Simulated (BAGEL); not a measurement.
**HF/6-31G(d) (density fitting with qzvpp-jkfit, spherical functions) run of MgNH3S (SMILES [NH2][Mg][SH])**

Aim: the vertical ionisation energy of MgNH3S at HF/6-31G* (density fitting with qzvpp-jkfit, spherical functions), from 2 runs. 

The results are computed with BAGEL 1.2.2.

4 further runs of the same task are left out: 4 set aside as unsound or not needed.

## Step 1: The molecule

MgNH3S has 6 atoms, charge 0, and is taken as a singlet. SMILES: `[NH2][Mg][SH]`. The shape is that of a PBE0-D4/def2-TZVP optimisation.

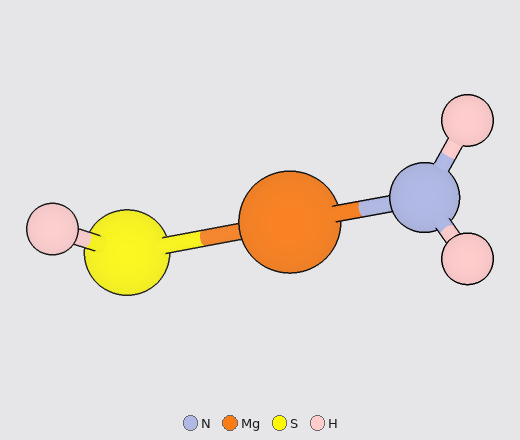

The structure, seen from a chosen angle (nitrogen light blue, magnesium orange, sulfur yellow, hydrogen pink).

## Step 2: A single-point energy at HF/6-31G(d) (density fitting with qzvpp-jkfit, spherical functions)

Input file job.json:

```json
{ "bagel" : [

{
  "title" : "molecule",
  "basis" : "6-31gs.json",
  "df_basis" : "qzvpp-jkfit",
  "angstrom" : "true",
  "geometry" : [
    { "atom" : "N", "xyz" : [      -1.031800,       0.193600,      -1.115500 ] },
    { "atom" : "Mg", "xyz" : [       0.046800,      -0.000500,       0.410900 ] },
    { "atom" : "S", "xyz" : [       1.337700,      -0.230500,       2.288600 ] },
    { "atom" : "H", "xyz" : [      -1.178500,       1.042600,      -1.640300 ] },
    { "atom" : "H", "xyz" : [      -1.568300,      -0.532800,      -1.565300 ] },
    { "atom" : "H", "xyz" : [       2.436200,      -0.536400,       1.575500 ] }
  ]
},

{
  "title" : "hf",
  "charge" : 0
},

{
  "title" : "print",
  "file" : "orbitals.molden",
  "orbitals" : "true"
}

]}
```

The basis set 6-31G* is read from a file made from the Basis Set Exchange's data (not shown).

Command:

```console
BAGEL_NUM_THREADS=1 BAGEL job.json > job.out
```

What it wrote:

```text
* using 1 threads per process

  ===============================================================
  ===============================================================

  *** Geometry ***

  { "atom" : "N", "xyz" : [     -1.949819,      0.365851,     -2.107989 ] },
  { "atom" : "Mg", "xyz" : [      0.088439,     -0.000945,      0.776488 ] },
  { "atom" : "S", "xyz" : [      2.527887,     -0.435582,      4.324827 ] },
  { "atom" : "H", "xyz" : [     -2.227042,      1.970228,     -3.099718 ] },
  { "atom" : "H", "xyz" : [     -2.963657,     -1.006846,     -2.957988 ] },
  { "atom" : "H", "xyz" : [      4.603751,     -1.013649,      2.977264 ] },

  Number of auxiliary basis functions:      371

  Since a DF basis is specified, we compute 2- and 3-index integrals:
    o Being stored without compression. Storage requirement is 0.009 GB

  Number of basis functions:       56
  Number of electrons      :       38

    * METHOD: MOLECULE                             0.09

  *** RHF ***

  === Nuclear Repulsion ===
   107.9545772252

      * DIIS with orbital gradients will be used.

  === RHF iteration (6-31gs.json) ===
      0       -653.16574868          0.02719032           0.02
      1       -653.28692052          0.01749532           0.02
      2       -653.35410053          0.00167081           0.02
      3       -653.35546216          0.00041207           0.02
      4       -653.35557375          0.00013117           0.02
      5       -653.35559044          0.00003314           0.02
      6       -653.35559144          0.00000899           0.02
      7       -653.35559152          0.00000210           0.02
      8       -653.35559152          0.00000051           0.02
      9       -653.35559152          0.00000025           0.02
     10       -653.35559152          0.00000009           0.02
     11       -653.35559152          0.00000003           0.02
     12       -653.35559152          0.00000001           0.02
    * SCF iteration converged.

    * Permanent dipole moment:
           (    0.237432,    -0.015493,     0.909794) a.u.

    * METHOD: HF                                   0.29

    * METHOD: PRINT                                0.00

  ===============================================================
```

Run time: 0.55 s. Hardware: 1 thread of Intel Xeon 6975P-C (Granite Rapids), shared host.

## Step 3: The doublet cation, same level

Input file job.json:

```json
{ "bagel" : [

{
  "title" : "molecule",
  "basis" : "6-31gs.json",
  "df_basis" : "qzvpp-jkfit",
  "angstrom" : true,
  "geometry" : [
    { "atom" : "N", "xyz" : [   -1.031800,    0.193600,   -1.115500 ] },
    { "atom" : "Mg", "xyz" : [    0.046800,   -0.000500,    0.410900 ] },
    { "atom" : "S", "xyz" : [    1.337700,   -0.230500,    2.288600 ] },
    { "atom" : "H", "xyz" : [   -1.178500,    1.042600,   -1.640300 ] },
    { "atom" : "H", "xyz" : [   -1.568300,   -0.532800,   -1.565300 ] },
    { "atom" : "H", "xyz" : [    2.436200,   -0.536400,    1.575500 ] }
  ]
},
{
  "title" : "uhf",
  "charge" : 1,
  "nopen" : 1
},
{
  "title" : "print",
  "file" : "orbitals.molden",
  "orbitals" : true
}

]}
```

The basis set 6-31G* is read from a file made from the Basis Set Exchange's data (not shown).

Command:

```console
BAGEL_NUM_THREADS=1 BAGEL job.json > job.out
```

What it wrote:

```text
* using 1 threads per process

  ===============================================================
  ===============================================================

  *** Geometry ***

  { "atom" : "N", "xyz" : [     -1.949819,      0.365851,     -2.107989 ] },
  { "atom" : "Mg", "xyz" : [      0.088439,     -0.000945,      0.776488 ] },
  { "atom" : "S", "xyz" : [      2.527887,     -0.435582,      4.324827 ] },
  { "atom" : "H", "xyz" : [     -2.227042,      1.970228,     -3.099718 ] },
  { "atom" : "H", "xyz" : [     -2.963657,     -1.006846,     -2.957988 ] },
  { "atom" : "H", "xyz" : [      4.603751,     -1.013649,      2.977264 ] },

  Number of auxiliary basis functions:      371

  Since a DF basis is specified, we compute 2- and 3-index integrals:
    o Being stored without compression. Storage requirement is 0.009 GB

  Number of basis functions:       56
  Number of electrons      :       38

    * METHOD: MOLECULE                             0.11

  *** Open-shell HF ***

  === Nuclear Repulsion ===
   107.9545772252

      * DIIS with orbital gradients will be used.

  === UHF iteration (6-31gs.json) ===
      0       -652.82405440          0.05727742           0.03
      1       -652.73285865          0.07029859           0.03
      2       -652.67474620          0.07376404           0.03
      3       -653.04489446          0.02010227           0.03
      4       -653.08081214          0.00556633           0.04
      5       -653.08454835          0.00194117           0.04
      6       -653.08566578          0.00021735           0.04
      7       -653.08577107          0.00008758           0.04
      8       -653.08581402          0.00002148           0.04
      9       -653.08582344          0.00000870           0.04
     10       -653.08582671          0.00000528           0.04
     11       -653.08582825          0.00000350           0.04
     12       -653.08582904          0.00000150           0.04
     13       -653.08582912          0.00000067           0.04
     14       -653.08582913          0.00000033           0.04
     15       -653.08582914          0.00000018           0.04
     16       -653.08582914          0.00000007           0.04
     17       -653.08582914          0.00000003           0.04
     18       -653.08582914          0.00000002           0.04
     19       -653.08582914          0.00000001           0.04
     20       -653.08582914          0.00000001           0.04
    * SCF iteration converged.

    * S^2 (UHF) is 0.7578

    * Permanent dipole moment:
           (    2.338835,    -0.395541,     3.845498) a.u.

    * METHOD: UHF                                  0.83

    * METHOD: PRINT                                0.00

  ===============================================================
```

Run time: 1.1 s. Hardware: 1 thread of Intel Xeon 6975P-C (Granite Rapids), shared host.

## Step 4: Results

Level: HF/6-31G* (density fitting with qzvpp-jkfit, spherical functions).

| quantity | value |
| --- | --- |
| singlet MgNH3S: total energy | -653.35559 Eh |
| singlet MgNH3S: dipole moment | 2.39 D |
| singlet MgNH3S: HOMO energy | -9.65 eV |
| singlet MgNH3S: LUMO energy | 1.33 eV |
| singlet MgNH3S: HOMO–LUMO gap | 10.98 eV |
| doublet cation: total energy | -653.08583 Eh |
| doublet cation: ⟨S²⟩ | 0.758 |
| vertical ionisation energy (to the doublet cation) | 7.341 eV |

What this shows: The vertical ionisation energy comes to 7.34 eV (169 kcal/mol). The negative HOMO energy of the first species, 9.65 eV, lies 2.31 eV above that difference.
